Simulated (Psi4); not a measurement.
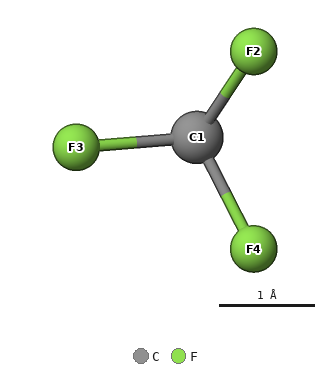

The structure as given in the input (ball-and-stick view, seen at a tilt; atoms are numbered from 1 in the order of the input). Bond lengths as drawn: C–F 1.33 to 1.34 Å.

## Run report: CF3, geometry relaxation (part 1 of 4)

System: CF3, multiplicity 2.
Method: TPSSh/def2-SVP, UKS, dispersion D3(BJ) (Psi4 1.11).

**Input file (job.in)**
```
memory 1.6 GB

molecule {
  0 2
  C     -0.050500     0.909300    -0.615200
  F     -1.218900     1.216800    -1.184200
  F      0.143300     1.739700     0.407600
  F      0.905600     1.134000    -1.519800
  symmetry c1
}

set basis def2-SVP
set reference uks
set geom_maxiter 50

optimize('tpssh-d3bj2b')
print_variables()
```

Run on 1 thread of Intel Xeon (Granite Rapids), 32 GiB of memory available, shared host.

Launched with:
```bash
psi4 job.in job.out -n 1
```

**Output**
```
Psi4 1.11 release

gradient() will perform analytic gradient computation.

   => Loading Basis Set <=

    Name: DEF2-SVP
    Role: ORBITAL
    Keyword: BASIS

   => TPSSH-D3(BJ): Empirical Dispersion <=

        s6 =       1.000000
        s8 =       2.238200
        a1 =       0.452900
        a2 =       4.655000

         ---------------------------------------------------------
                                   SCF
                              UKS Reference
                        1 Threads,   1525 MiB Core
         ---------------------------------------------------------

  ==> Geometry <==

    Molecular point group: c1
    Full point group: C1

    Geometry (in Angstrom), charge = 0, multiplicity = 2:

       Center              X                  Y                   Z               Mass
    ------------   -----------------  -----------------  -----------------  -----------------
         C            0.005094128435    -0.375203211086     0.124131518830    12.000000000000
         F           -1.163305871565    -0.067703211086    -0.444868481170    18.998403162730
         F            0.198894128435     0.455196788914     1.146931518830    18.998403162730
         F            0.961194128435    -0.150503211086    -0.780468481170    18.998403162730

  Running in c1 symmetry.

  Rotational constants: A =      0.36426  B =      0.36131  C =      0.19070 [cm^-1]
  Rotational constants: A =  10920.36861  B =  10831.78345  C =   5717.10159 [MHz]
  Nuclear repulsion =  123.871137695669717

  Charge       = 0
  Multiplicity = 2
  Electrons    = 33
  Nalpha       = 17
  Nbeta        = 16

  ==> Algorithm <==

  SCF Algorithm Type is DF.
  DIIS enabled.
  MOM disabled.
  Fractional occupation disabled.
  Guess Type is SAD.
  Energy threshold   = 1.00e-08
  Density threshold  = 1.00e-08
  Integral threshold = 1.00e-12

  ==> Primary Basis <==

  Basis Set: DEF2-SVP
    Blend: DEF2-SVP
    Number of shells: 24
    Number of basis functions: 56
    Number of Cartesian functions: 60
    Spherical Harmonics?: true
    Max angular momentum: 2

  ==> DFT Potential <==

   => LibXC <=

    Version 7.1.2

   => Composite Functional: TPSSH-D3BJ2B <=

    TPSSh-d3bj2b Hyb-GGA Exchange-Correlation Functional

    Deriv               =              1
    GGA                 =           TRUE
    Meta                =           TRUE

    Exchange Hybrid     =           TRUE
    MP2 Hybrid          =          FALSE

   => Exchange Functionals <=

    0.9000   Tao, Perdew, Staroverov & Scuseria

   => Exact (HF) Exchange <=

    0.1000               HF

   => Correlation Functionals <=

    1.0000   Tao, Perdew, Staroverov & Scuseria

   => LibXC Density Thresholds  <==

    XC_HYB_MGGA_XC_TPSSH:  1.00E-15

   => Molecular Quadrature <=

    Radial Scheme          =       TREUTLER
    Pruning Scheme         =           NONE
    Nuclear Scheme         =       TREUTLER

    Blocking Scheme        =         OCTREE
    BS radius alpha        =              1
    Pruning alpha          =              1
    Radial Points          =             75
    Spherical Points       =            302
    Total Points           =          87159
    Total Blocks           =            710
    Max Points             =            255
    Max Functions          =             55
    Weights Tolerance      =       1.00E-15

   => Loading Basis Set <=

    Name: (DEF2-SVP AUX)
    Role: JKFIT
    Keyword: DF_BASIS_SCF

  ==> Integral Setup <==

  DFHelper Memory: AOs need 0.008 GiB; user supplied 0.805 GiB.
  SCF_SUBTYPE=INCORE selected. In-core MEM_DF algorithm will be used.
  Using in-core AOs.

  ==> MemDFJK: Density-Fitted J/K Matrices <==

    J tasked:                   Yes
    K tasked:                   Yes
    wK tasked:                   No
    Memory [MiB]:               824
    Algorithm:                 Core
    Schwarz Cutoff:           1E-12
    Mask sparsity (%):       0.1913
    Fitting Condition:        1E-10

   => Auxiliary Basis Set <=

  Basis Set: (DEF2-SVP AUX)
    Blend: DEF2-UNIVERSAL-JKFIT
    Number of shells: 100
    Number of basis functions: 306
    Number of Cartesian functions: 368
    Spherical Harmonics?: true
    Max angular momentum: 4

  Cached 100.0% of DFT collocation blocks in 0.313 [GiB].

  Minimum eigenvalue in the overlap matrix is 2.0456250412E-02.
  Reciprocal condition number of the overlap matrix is 5.7201280845E-03.
    Using symmetric orthogonalization.

  ==> Pre-Iterations <==

  SCF Guess: Superposition of Atomic Densities via on-the-fly atomic UHF (no occupation information).

   -------------------------
    Irrep   Nso     Nmo
   -------------------------
     A         56      56
   -------------------------
    Total      56      56
   -------------------------

  ==> Iterations <==

                           Total Energy        Delta E     RMS |[F,P]|

   @DF-UKS iter SAD:  -337.06795599472918   -3.37068e+02   0.00000e+00
   @DF-UKS iter   1:  -337.24850306427754   -1.80547e-01   6.96018e-03 ADIIS/DIIS
   @DF-UKS iter   2:  -337.19105032248206    5.74527e-02   1.01595e-02 ADIIS/DIIS
   @DF-UKS iter   3:  -337.29327191217817   -1.02222e-01   8.24750e-04 ADIIS/DIIS
   @DF-UKS iter   4:  -337.29422311561649   -9.51203e-04   1.51769e-04 ADIIS/DIIS
   @DF-UKS iter   5:  -337.29425789162741   -3.47760e-05   4.27523e-05 DIIS
   @DF-UKS iter   6:  -337.29425993809599   -2.04647e-06   2.84270e-05 DIIS
   @DF-UKS iter   7:  -337.29426078732973   -8.49234e-07   7.04390e-06 DIIS
   @DF-UKS iter   8:  -337.29426087768798   -9.03582e-08   9.94189e-07 DIIS
   @DF-UKS iter   9:  -337.29426087996399   -2.27601e-09   2.09775e-07 DIIS
   @DF-UKS iter  10:  -337.29426088006471   -1.00727e-10   2.50230e-08 DIIS
   @DF-UKS iter  11:  -337.29426088006556   -8.52651e-13   1.76609e-08 DIIS
   @DF-UKS iter  12:  -337.29426088006596   -3.97904e-13   8.45826e-09 DIIS
  Energy and wave function converged.

  ==> Post-Iterations <==

   Electrons on quadrature grid:
      Nalpha   =   17.0000000073 ; deviation = 7.320e-09
      Nbeta    =   16.0000000927 ; deviation = 9.275e-08
      Ntotal   =   33.0000001001 ; deviation = 1.001e-07

   @Spin Contamination Metric:   1.725401755E-03
   @S^2 Expected:                7.500000000E-01
   @S^2 Observed:                7.517254018E-01
   @S   Expected:                5.000000000E-01
   @S   Observed:                5.000000000E-01

    Orbital Energies [Eh]
    ---------------------

    Alpha Occupied:

       1A    -24.662451     2A    -24.660397     3A    -24.660299
       4A    -10.380663     5A     -1.291394     6A     -1.202316
       7A     -1.199653     8A     -0.680734     9A     -0.583729
      10A     -0.582562    11A     -0.554633    12A     -0.461266
      13A     -0.460740    14A     -0.424428    15A     -0.423052
      16A     -0.400132    17A     -0.278361

    Alpha Virtual:

      18A      0.132910    19A      0.136814    20A      0.187516
      21A      0.311664    22A      0.415382    23A      0.434142
      24A      0.435025    25A      1.025077    26A      1.026578
      27A      1.068054    28A      1.081231    29A      1.082506
      30A      1.211459    31A      1.296501    32A      1.336579
      33A      1.338390    34A      1.549647    35A      1.550422
      36A      1.638800    37A      1.654118    38A      1.656473
      39A      1.841668    40A      1.972373    41A      1.973824
      42A      2.971614    43A      3.000248    44A      3.001764
      45A      3.002825    46A      3.013634    47A      3.017738
      48A      3.018780    49A      3.101115    50A      3.103357
      51A      3.335766    52A      3.484597    53A      3.486421
      54A      3.633137    55A      3.811941    56A      3.814503

    Beta Occupied:

       1A    -24.658583     2A    -24.656554     3A    -24.656457
       4A    -10.363265     5A     -1.282985     6A     -1.194622
       7A     -1.191977     8A     -0.665116     9A     -0.574701
      10A     -0.573564    11A     -0.514617    12A     -0.452362
      13A     -0.451951    14A     -0.416540    15A     -0.415036
      16A     -0.397632

    Beta Virtual:

      17A     -0.128432    18A      0.166658    19A      0.170476
      20A      0.200261    21A      0.334747    22A      0.448234
      23A      0.449180    24A      0.461022    25A      1.030988
      26A      1.032506    27A      1.074108    28A      1.090084
      29A      1.091382    30A      1.228699    31A      1.298234
      32A      1.344407    33A      1.346270    34A      1.571082
      35A      1.572163    36A      1.664666    37A      1.667241
      38A      1.695234    39A      1.851352    40A      2.002789
      41A      2.004249    42A      2.977676    43A      3.006032
      44A      3.007231    45A      3.011191    46A      3.018102
      47A      3.024253    48A      3.025161    49A      3.114796
      50A      3.117156    51A      3.346659    52A      3.497011
      53A      3.498939    54A      3.645651    55A      3.825034
      56A      3.827655

    Final Occupation by Irrep:
              A
    DOCC [    16 ]
    SOCC [     1 ]
    NA   [    17 ]
    NB   [    16 ]

  @DF-UKS Final Energy:  -337.29426088006596

   => Energetics <=

    Nuclear Repulsion Energy =            123.8711376956697165
    One-Electron Energy =                -714.2425558498281362
    Two-Electron Energy =                 286.3051609802415101
    DFT Exchange-Correlation Energy =     -33.2266975982645576
    Empirical Dispersion Energy =          -0.0013061078845379
    VV10 Nonlocal Energy =                  0.0000000000000000
    Total Energy =                       -337.2942608800659627

  UHF NO Occupations:
  HONO-2 :   15  A 1.9999026
  HONO-1 :   16  A 1.9994550
  HONO-0 :   17  A 1.0000000
  LUNO+0 :   18  A 0.0005450
  LUNO+1 :   19  A 0.0000974
  LUNO+2 :   20  A 0.0000947
  LUNO+3 :   21  A 0.0000388

Computation Completed

Properties will be evaluated at   0.000000,   0.000000,   0.000000 [a0]

Properties computed using the SCF density matrix

 Multipole Moments:

 ------------------------------------------------------------------------------------
     Multipole            Electronic (a.u.)      Nuclear  (a.u.)        Total (a.u.)
 ------------------------------------------------------------------------------------

 L = 1.  Multiply by 2.5417464519 to convert [e a0] to [Debye]
 Dipole X            :          0.0016224            0.0030354            0.0046577
 Dipole Y            :          0.0393736           -0.2235659           -0.1841923
 Dipole Z            :         -0.0018191            0.0739641            0.0721450
 Magnitude           :                                                    0.1978721

 ------------------------------------------------------------------------------------

	total time  =          7 seconds =       0.12 minutes

         ------------------------------------------------------------
                                   SCF GRAD
         ------------------------------------------------------------

  ==> Geometry <==

    Molecular point group: c1
    Full point group: C1

    Geometry (in Angstrom), charge = 0, multiplicity = 2:

       Center              X                  Y                   Z               Mass
    ------------   -----------------  -----------------  -----------------  -----------------
         C            0.005094128435    -0.375203211086     0.124131518830    12.000000000000
         F           -1.163305871565    -0.067703211086    -0.444868481170    18.998403162730
         F            0.198894128435     0.455196788914     1.146931518830    18.998403162730
         F            0.961194128435    -0.150503211086    -0.780468481170    18.998403162730

  Nuclear repulsion =  123.871137695669717

  ==> Basis Set <==

  Basis Set: DEF2-SVP
    Blend: DEF2-SVP
    Number of shells: 24
    Number of basis functions: 56
    Number of Cartesian functions: 60
    Spherical Harmonics?: true
    Max angular momentum: 2

  ==> DFJKGrad: Density-Fitted SCF Gradients <==

    Gradient:                    1
    J tasked:                  Yes
    K tasked:                  Yes
    wK tasked:                  No
    Integrals threads:           1
    Memory [MiB]:             1144
    Schwarz Cutoff:          1E-12
    Fitting Condition:       1E-10

   => Auxiliary Basis Set <=

  Basis Set: (DEF2-SVP AUX)
    Blend: DEF2-UNIVERSAL-JKFIT
    Number of shells: 100
    Number of basis functions: 306
    Number of Cartesian functions: 368
    Spherical Harmonics?: true
    Max angular momentum: 4

   => Molecular Quadrature <=

    Radial Scheme          =       TREUTLER
    Pruning Scheme         =           NONE
    Nuclear Scheme         =       TREUTLER

    Blocking Scheme        =         OCTREE
    BS radius alpha        =              1
    Pruning alpha          =              1
    Radial Points          =             75
    Spherical Points       =            302
    Total Points           =          87159
    Total Blocks           =            710
    Max Points             =            255
    Max Functions          =             55
    Weights Tolerance      =       1.00E-15

  -Total Gradient:
     Atom            X                  Y                   Z
    ------   -----------------  -----------------  -----------------
       1        0.001189603924    -0.043389492263     0.017475596903
       2       -0.000371704157     0.014617133008    -0.006353476024
       3       -0.000258009407     0.013998700018    -0.004978005480
       4       -0.000586126435     0.014592589745    -0.006267444788

	total time  =          0 seconds =       0.00 minutes

    			-----------------------------------------

    			 OPTKING 3.0: for geometry optimizations

    			        with contributions from

    			-----------------------------------------

	                            ===> Fragment 1 <==

	 Z (Atomic Numbers)          Masses                          Geom
	       6.000000            12.000000          0.00962651 -0.70903131  0.23457457
	       9.000000            18.998403         -2.19832950 -0.12794053 -0.84067959
	       9.000000            18.998403          0.37585543  0.86019726  2.16738646
	       9.000000            18.998403          1.81639366 -0.28440985 -1.47487168

	 - Coordinate -           - BOHR/RAD -       - ANG/DEG -
	 R(1,2)           =         2.523669           1.335468
	 R(1,3)           =         2.516419           1.331631
	 R(1,4)           =         2.523275           1.335260
	 B(2,1,3)         =         1.887038         108.119293
	 B(2,1,4)         =         1.874511         107.401546
	 B(3,1,4)         =         1.887255         108.131740
	 O(2,1,3,4)       =         1.024150          58.679446
	 O(3,1,2,4)       =        -1.017489         -58.297806
	 O(4,1,2,3)       =         1.024033          58.672750

	        --- Internal Coordinate Step in ANG or DEG, aJ/ANG or AJ/DEG ---
	-------------------------------------------------------------------------------
	           Coordinate      Previous         Force          Change          New
	           ----------      --------        ------          ------        ------
	               R(1,2)       1.33547       -0.05277       -0.00576       1.32971
	               R(1,3)       1.33163       -0.04028       -0.00433       1.32730
	               R(1,4)       1.33526       -0.05182       -0.00565       1.32961
	             B(2,1,3)     108.11929        0.00033        3.02347     111.14276
	             B(2,1,4)     107.40155        0.00058        3.86957     111.27111
	             B(3,1,4)     108.13174        0.00033        3.01348     111.14522
	           O(2,1,3,4)      58.67945       -0.00100       -8.45895      50.22050
	           O(3,1,2,4)     -58.29781        0.00086        8.01857     -50.27924
	           O(4,1,2,3)      58.67275       -0.00100       -8.45339      50.21936
	-------------------------------------------------------------------------------

	                                 ==> Convergence Check <==

	Measures of convergence in internal coordinates in au.

	Criteria marked as inactive (o), active & met (*), and active & unmet ( ).

	----------------------------------------------------------------------------------------------~
	   Step    Total Energy     Delta E     Max Force     RMS Force      Max Disp      RMS Disp   ~
	----------------------------------------------------------------------------------------------~
	  Convergence Criteria     1.00e-06 *    3.00e-04 *             o    1.20e-03 *             o~
	----------------------------------------------------------------------------------------------~
	     1    -337.29426088   -3.37e+02      1.31e-02      8.64e-03 o    1.48e-01      9.04e-02 o  ~
	----------------------------------------------------------------------------------------------

Next Geometry in Ang
	Fragment 1 (Ang)

	    C   0.0038493317  -0.3230685125   0.1037839722
	    F  -1.1853179591  -0.0871342727  -0.4424331548
	    F   0.2019719353   0.4435396947   1.1690509142
	    F   0.9813732058  -0.1715497539  -0.7846756563

    Structure for next step:
    Molecular point group: c1
    Full point group: C1

    Geometry (in Angstrom), charge = 0, multiplicity = 2:

    C            0.003723068017    -0.317780324466     0.101720055956
    F           -1.185444222783    -0.081846084640    -0.444497071026
    F            0.201845671643     0.448827882661     1.166986997905
    F            0.981246942122    -0.166261565856    -0.786739572547

gradient() will perform analytic gradient computation.

  ==> Geometry <==

    Molecular point group: c1
    Full point group: C1

    Geometry (in Angstrom), charge = 0, multiplicity = 2:

       Center              X                  Y                   Z               Mass
    ------------   -----------------  -----------------  -----------------  -----------------
         C            0.003723068017    -0.317780324466     0.101720055956    12.000000000000
         F           -1.185444222783    -0.081846084640    -0.444497071026    18.998403162730
         F            0.201845671643     0.448827882661     1.166986997905    18.998403162730
         F            0.981246942122    -0.166261565856    -0.786739572547    18.998403162730

  Running in c1 symmetry.
```

Cost: the Psi4 run behind this (4 atoms in its input) took 24 s of wall time on one thread of Intel Xeon 6975P-C (Granite Rapids). The machine was shared, so the time is rough.
